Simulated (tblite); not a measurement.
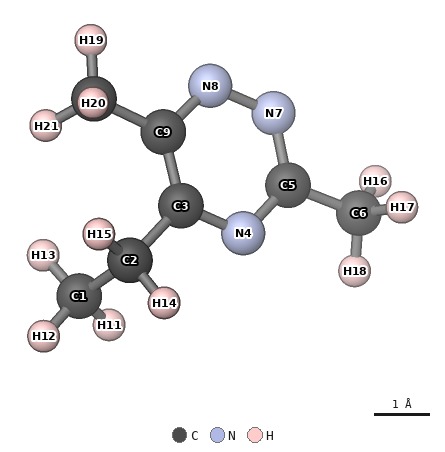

Starting structure of C7H11N3. The picture is a ball-and-stick view, seen at a tilt.

Level of theory: tblite, GFN2-xTB geometry optimisation, gas phase.

```xyz
21

C    -2.1714   -0.8188   -1.1226
C    -1.4718   -0.9819    0.2013
C    -0.1700   -0.2111    0.2601
N     0.9122   -0.8440   -0.2289
C     2.0643   -0.1577   -0.2002
C     3.2993   -0.8370   -0.6941
N     2.1828    1.1088    0.2516
N     1.0855    1.7475    0.7299
C    -0.1008    1.0939    0.7280
C    -1.2834    1.8505    1.2653
H    -1.5544   -1.1545   -1.9548
H    -3.1066   -1.4076   -1.1331
H    -2.4480    0.2325   -1.2944
H    -1.2379   -2.0503    0.3603
H    -2.1318   -0.6905    1.0370
H     3.9884   -0.1110   -1.1277
H     3.8080   -1.3239    0.1502
H     3.0595   -1.5956   -1.4465
H    -0.9963    2.8797    1.5287
H    -1.6578    1.3721    2.1718
H    -2.0789    1.9157    0.5177
```

**Predict the outcome.**

The atom that moves furthest after the best rigid fit is N8 (0.084 Å). By element the largest moves are N 0.084 Å, H 0.079 Å, C 0.053 Å. Near-neighbour distances that change, for instance: N7–N8 1.357 → 1.303 Å, C3–N4 1.346 → 1.320 Å, C1–C2 1.506 → 1.531 Å, C3–C9 1.388 → 1.412 Å. Bond angles that change, for instance: H14–C2–H15 105.8° → 109.3°, N4–C3–C9 121.6° → 119.2°, C1–C2–C3 112.2° → 109.9°. The energy falls by 0.213 eV in 48 geometry steps.

The structure at the end:

```xyz
21

C    -2.1618   -0.8022   -1.1180
C    -1.4614   -1.0279    0.2244
C    -0.1843   -0.2498    0.2697
N     0.9037   -0.8532   -0.1710
C     2.0345   -0.1422   -0.1911
C     3.2692   -0.8168   -0.6800
N     2.1233    1.1175    0.1978
N     1.0616    1.7193    0.6540
C    -0.0986    1.0880    0.7124
C    -1.2546    1.8571    1.2576
H    -1.5169   -1.1252   -1.9317
H    -3.0865   -1.3723   -1.1579
H    -2.3972    0.2501   -1.2627
H    -1.2209   -2.0869    0.3266
H    -2.1168   -0.7262    1.0421
H     3.9547   -0.0804   -1.0879
H     3.7570   -1.3207    0.1534
H     3.0105   -1.5621   -1.4267
H    -0.9231    2.8611    1.5066
H    -1.6416    1.3753    2.1545
H    -2.0595    1.9146    0.5275
```

The end point in the same view:

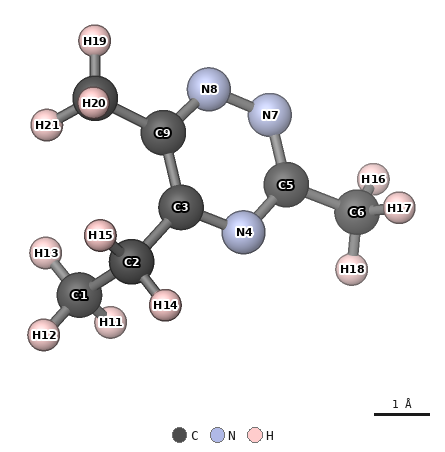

Timing: the GFN2-xTB geometry optimisation behind this (21 atoms in its input) took 0.56 s of wall time on one thread of Arm Neoverse N1, with a peak memory of 0.18 GiB. The host was shared with other jobs.
